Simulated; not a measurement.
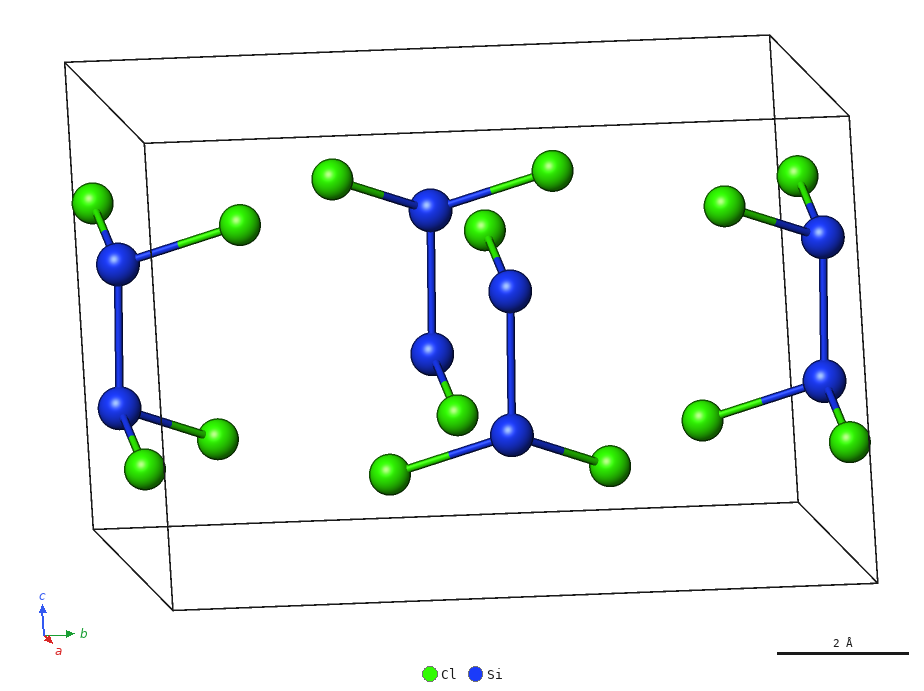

The crystal in a ball-and-stick representation, seen slightly off an axis. The outline marks the conventional unit cell. Cell: a = 6.40 Å, b = 11.05 Å, c = 7.25 Å, α = 90.00°, β = 108.49°, γ = 90.00°.

Provenance: a generated cell, made by putting these elements into a known structure type (the compound may or may not exist in this form); not relaxed. It was run through an electronic-structure code as a DFT input.

State composition, symmetry and coordination.

Answer. Chemical formula SiCl3. Space group: C2/m (No. 12). Lattice: base-centred monoclinic. Content of the cell: 4 Si, 12 Cl (Z = 4). Around each Cl lies one Si at about 2.1 Å. Si is linked to three Cl and one Si in a distorted tetrahedral arrangement (about 2.1 Å to Cl, 2.2 Å to Si). The bonds build separate Si2Cl6 groups.

Level of theory and settings: DFT, PAW plane waves, PBEsol, plane-wave cutoff 420 eV, k-points about 0.24 Å⁻¹ apart, cold smearing of 0.012 eV, no spin polarisation.

How large a gap does the method give, if there is one?

Answer. An insulator at this level, with a gap of 4.65 eV on the k-mesh.

What net charge does each kind of atom have (Bader)?

Answer. Si +2.06 e; Cl -0.69 e.

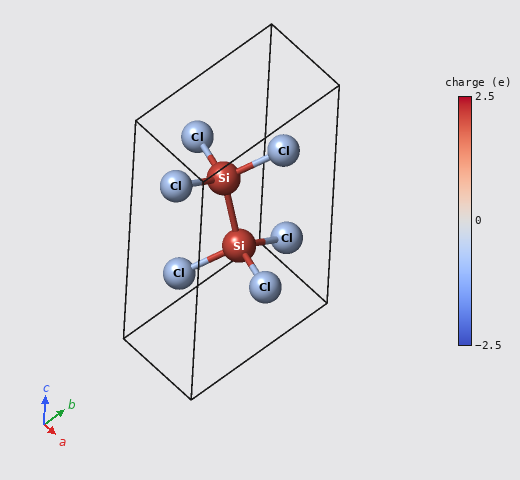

The atoms coloured by those charges. The run's cell of 8 atoms is drawn, so axes and origin can differ from the first picture.

Is the structure in equilibrium?

Answer. No. The largest force is 2.20 eV/Å, on Si. The pressure is -2.5 GPa. The stress isn't hydrostatic: its largest component is 4.3 GPa.

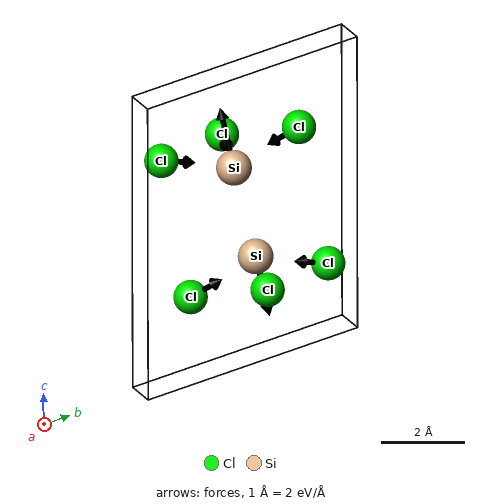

The forces as arrows. The run's cell of 8 atoms is drawn, so axes and origin can differ from the first picture.

Timing: the run behind this (8 atoms in its input) took 94 s on one thread (processor not recorded). The program was a development build.
